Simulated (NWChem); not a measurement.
Energy and gradient calculation, with input and output: GaF4 (charge −1) (part 1 of 2)

System: GaF4, charge −1.
Method: HF/3-21G, RHF (NWChem 7.3.0).

The geometry comes from this level: GFN2-xTB.

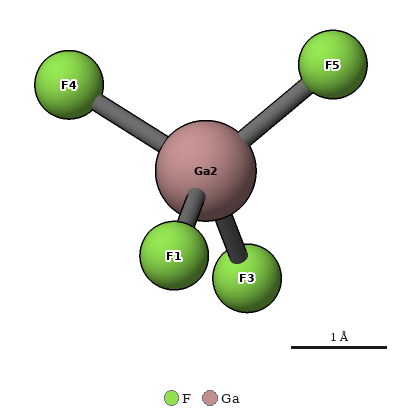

The input geometry (ball-and-stick view, seen at a tilt; atoms are numbered from 1 in the order of the input). Sticks mark near contacts. Bond lengths as drawn: F–Ga 1.76 Å.

**The input**
```
start f4ga
memory stack 880 mb heap 220 mb global 1100 mb
charge -1

geometry units angstroms noautosym nocenter noautoz
load format xyz f4ga.xyz
end

basis spherical bse
* library 3-21G
end

scf
thresh 1e-08
maxiter 80
print medium
end

task scf gradient
```

**File f4ga.xyz**
```
5

F     -0.602300     0.055290     1.657660
Ga    -0.000050    -0.000060     0.000080
F      1.382390    -1.093380    -0.088780
F     -1.280200    -0.578350    -1.068210
F      0.500160     1.616510    -0.500750
```

Run on 1 thread of Intel Xeon @ 2.50GHz (Skylake/Cascade Lake), 16 GiB of memory available, shared host.

Launched with:
```bash
nwchem f4ga.nw > f4ga.out
```

**The program's output**
```
Northwest Computational Chemistry Package (NWChem) 7.3.0
             --------------------------------------------------------

           Job information
           ---------------

    nwchem branch   = 7.3.0
    use scalapack   = T
    input           = f4ga.nw
    prefix          = f4ga.
    data base       = ./f4ga.db
    status          = startup
    nproc           =        1

           Memory information
           ------------------

    heap     =     28835840 doubles =      220.0 Mbytes
    stack    =    115343357 doubles =      880.0 Mbytes
    global   =    144179200 doubles =     1100.0 Mbytes (distinct from heap & stack)
    total    =    288358397 doubles =     2200.0 Mbytes
    verify   = yes
    hardfail = no

           Directory information
           ---------------------

  0 permanent = .
  0 scratch   = .

                                NWChem Input Module
                                -------------------

 Scaling coordinates for geometry "geometry" by  1.889725989
 (inverse scale =  0.529177249)

                             Geometry "geometry" -> ""
                             -------------------------

 Output coordinates in angstroms (scale by  1.889725989 to convert to a.u.)

  No.       Tag          Charge          X              Y              Z
 ---- ---------------- ---------- -------------- -------------- --------------
    1 F                    9.0000    -0.60230000     0.05529000     1.65766000
    2 Ga                  31.0000    -0.00005000    -0.00006000     0.00008000
    3 F                    9.0000     1.38239000    -1.09338000    -0.08878000
    4 F                    9.0000    -1.28020000    -0.57835000    -1.06821000
    5 F                    9.0000     0.50016000     1.61651000    -0.50075000

      Atomic Mass
      -----------

      F                 18.998400
      Ga                68.925700

 Effective nuclear repulsion energy (a.u.)     423.9001034067

            Nuclear Dipole moment (a.u.)
            ----------------------------
        X                 Y               Z
 ---------------- ---------------- ----------------
    -0.0020786986    -0.0023243630     0.0033259177

            XYZ format geometry
            -------------------
     5
 geometry
 F                    -0.60230000     0.05529000     1.65766000
 Ga                   -0.00005000    -0.00006000     0.00008000
 F                     1.38239000    -1.09338000    -0.08878000
 F                    -1.28020000    -0.57835000    -1.06821000
 F                     0.50016000     1.61651000    -0.50075000

 ==============================================================================
                                internuclear distances
 ------------------------------------------------------------------------------
       center one      |      center two      | atomic units |  angstroms
 ------------------------------------------------------------------------------
    2 Ga               |   1 F                |     3.33436  |     1.76447
    3 F                |   2 Ga               |     3.33492  |     1.76476
    4 F                |   2 Ga               |     3.33495  |     1.76478
    5 F                |   2 Ga               |     3.33489  |     1.76475
 ------------------------------------------------------------------------------
                         number of included internuclear distances:          4
 ==============================================================================

 ==============================================================================
                                 internuclear angles
 ------------------------------------------------------------------------------
        center 1       |       center 2       |       center 3       |  degrees
 ------------------------------------------------------------------------------
    1 F                |   2 Ga               |   3 F                |   109.52
    1 F                |   2 Ga               |   4 F                |   109.35
    1 F                |   2 Ga               |   5 F                |   109.55
    3 F                |   2 Ga               |   4 F                |   109.56
    3 F                |   2 Ga               |   5 F                |   109.34
    4 F                |   2 Ga               |   5 F                |   109.51
 ------------------------------------------------------------------------------
                            number of included internuclear angles:          6
 ==============================================================================

 Summary of "ao basis" -> "" (spherical)
 ------------------------------------------------------------------------------
       Tag                 Description            Shells   Functions and Types
 ---------------- ------------------------------  ------  ---------------------
 *                           3-21G                    on all atoms

                      Basis "ao basis" -> "ao basis" (spherical)
                      -----
  [basis functions not shown]

 Summary of "ao basis" -> "ao basis" (spherical)
 ------------------------------------------------------------------------------
       Tag                 Description            Shells   Functions and Types
 ---------------- ------------------------------  ------  ---------------------
 F                           3-21G                   5        9   3s2p
 Ga                          3-21G                  10       22   5s4p1d

                                 NWChem SCF Module
                                 -----------------

  ao basis        = "ao basis"
  functions       =    58
  atoms           =     5
  closed shells   =    34
  open shells     =     0
  charge          =  -1.00
  wavefunction    = RHF
  input vectors   = atomic
  output vectors  = ./f4ga.movecs
  use symmetry    = F
  symmetry adapt  = F

 Summary of "ao basis" -> "ao basis" (spherical)
 ------------------------------------------------------------------------------
       Tag                 Description            Shells   Functions and Types
 ---------------- ------------------------------  ------  ---------------------
 F                           3-21G                   5        9   3s2p
 Ga                          3-21G                  10       22   5s4p1d

 Forming initial guess at       0.0s

      Superposition of Atomic Density Guess
      -------------------------------------

 Sum of atomic energies:       -2309.22401888

 Renormalizing density from      67.00 to     68

      Non-variational initial energy
      ------------------------------

 Total energy =   -2329.375152
 1-e energy   =   -4137.745227
 2-e energy   =    1384.469972
 HOMO         =      -0.219964
 LUMO         =       0.266613

 Starting SCF solution at       0.2s

 ----------------------------------------------
         Quadratically convergent ROHF

 Convergence threshold     :          1.000E-08
 Maximum no. of iterations :           80
 Final Fock-matrix accuracy:          1.000E-10
 ----------------------------------------------

              iter       energy          gnorm     gmax       time
             ----- ------------------- --------- --------- --------
                 1    -2309.6893019244  1.30D+00  3.57D-01      0.4
                 2    -2309.7704845819  3.82D-01  9.35D-02      0.8
                 3    -2309.7765898176  2.05D-02  5.33D-03      1.3
                 4    -2309.7766261931  1.49D-04  8.97D-05      2.0
                 5    -2309.7766261965  3.76D-09  1.10D-09      3.2

       Final RHF  results
       ------------------

         Total SCF energy =  -2309.776626196491
      One-electron energy =  -4093.495226838097
      Two-electron energy =   1359.818497234895
 Nuclear repulsion energy =    423.900103406711

        Time for solution =      3.0s

             Final eigenvalues
             -----------------

              1
    1 -376.2744
    2  -47.7984
    3  -42.0583
    4  -42.0583
    5  -42.0583
    6  -25.8679
    7  -25.8676
    8  -25.8675
    9  -25.8675
   10   -6.1772
   11   -4.2531
   12   -4.2531
   13   -4.2531
   14   -1.2900
   15   -1.2802
   16   -1.2801
   17   -1.2801
   18   -0.9347
   19   -0.9347
   20   -0.9321
   21   -0.9321
   22   -0.9321
   23   -0.4654
   24   -0.3994
   25   -0.3993
   26   -0.3993
   27   -0.3603
   28   -0.3602
   29   -0.3527
   30   -0.3527
   31   -0.3527
   32   -0.3456
   33   -0.3455
   34   -0.3455
   35    0.3338
   36    0.3752
   37    0.3753
   38    0.3756
   39    0.6006
   40    0.6933
   41    0.6935
   42    0.6945
   43    2.4417
   44    2.4420

                       ROHF Final Molecular Orbital Analysis
                       -------------------------------------

 Vector   14  Occ=2.000000D+00  E=-1.289984D+00
              MO Center= -3.1D-03, -5.3D-04,  8.8D-03, r^2= 3.2D+00
   Bfn.  Coefficient  Atom+Function         Bfn.  Coefficient  Atom+Function
  ----- ------------  ---------------      ----- ------------  ---------------
     6      0.390661  1 F  s                 37      0.386402  3 F  s
    46      0.386287  4 F  s                 55      0.385926  5 F  s

 Vector   15  Occ=2.000000D+00  E=-1.280161D+00
              MO Center= -2.8D-01,  3.9D-02,  1.0D+00, r^2= 2.0D+00
   Bfn.  Coefficient  Atom+Function         Bfn.  Coefficient  Atom+Function
  ----- ------------  ---------------      ----- ------------  ---------------
     6      0.691033  1 F  s                 37     -0.272706  3 F  s
    55     -0.248482  5 F  s                  1     -0.214329  1 F  s
     2      0.198663  1 F  s                 46     -0.177284  4 F  s

 Vector   16  Occ=2.000000D+00  E=-1.280089D+00
              MO Center= -3.2D-01, -6.6D-01, -6.7D-01, r^2= 2.2D+00
   Bfn.  Coefficient  Atom+Function         Bfn.  Coefficient  Atom+Function
  ----- ------------  ---------------      ----- ------------  ---------------
    46      0.641098  4 F  s                 37     -0.466367  3 F  s
    41     -0.198860  4 F  s                 42      0.184345  4 F  s

 Vector   17  Occ=2.000000D+00  E=-1.280074D+00
              MO Center=  6.1D-01,  6.2D-01, -3.9D-01, r^2= 2.3D+00
   Bfn.  Coefficient  Atom+Function         Bfn.  Coefficient  Atom+Function
  ----- ------------  ---------------      ----- ------------  ---------------
    55      0.640507  5 F  s                 37     -0.438933  3 F  s
    46     -0.205384  4 F  s                 50     -0.198671  5 F  s
    51      0.184163  5 F  s

 Vector   18  Occ=2.000000D+00  E=-9.346986D-01
              MO Center= -5.0D-05, -5.2D-05,  9.7D-05, r^2= 2.1D-01
   Bfn.  Coefficient  Atom+Function         Bfn.  Coefficient  Atom+Function
  ----- ------------  ---------------      ----- ------------  ---------------
    28      0.864093  2 Ga d -1              31     -0.335976  2 Ga d  2
    30      0.280541  2 Ga d  1              29     -0.199877  2 Ga d  0

 Vector   19  Occ=2.000000D+00  E=-9.346616D-01
              MO Center= -5.6D-05, -6.0D-05,  9.0D-05, r^2= 2.1D-01
   Bfn.  Coefficient  Atom+Function         Bfn.  Coefficient  Atom+Function
  ----- ------------  ---------------      ----- ------------  ---------------
    31      0.649994  2 Ga d  2              30      0.486444  2 Ga d  1
    27      0.419568  2 Ga d -2              29     -0.392230  2 Ga d  0

 Vector   20  Occ=2.000000D+00  E=-9.321019D-01
              MO Center= -5.4D-04, -1.4D-03, -2.5D-03, r^2= 3.8D-01
   Bfn.  Coefficient  Atom+Function         Bfn.  Coefficient  Atom+Function
  ----- ------------  ---------------      ----- ------------  ---------------
    29      0.719965  2 Ga d  0              31      0.388768  2 Ga d  2
    27      0.348081  2 Ga d -2              28      0.336553  2 Ga d -1
    30     -0.202777  2 Ga d  1

 Vector   21  Occ=2.000000D+00  E=-9.320707D-01
              MO Center=  6.1D-03,  3.8D-03, -6.7D-04, r^2= 3.8D-01
   Bfn.  Coefficient  Atom+Function         Bfn.  Coefficient  Atom+Function
  ----- ------------  ---------------      ----- ------------  ---------------
    27      0.742567  2 Ga d -2              30     -0.463052  2 Ga d  1
    31     -0.303283  2 Ga d  2              29     -0.265275  2 Ga d  0
```

The NWChem run behind this (5 atoms in its input) took 4.5 s of wall time on one thread of Intel Xeon Platinum 8259CL (Skylake/Cascade Lake). The machine was shared with other jobs, which can slow a run.
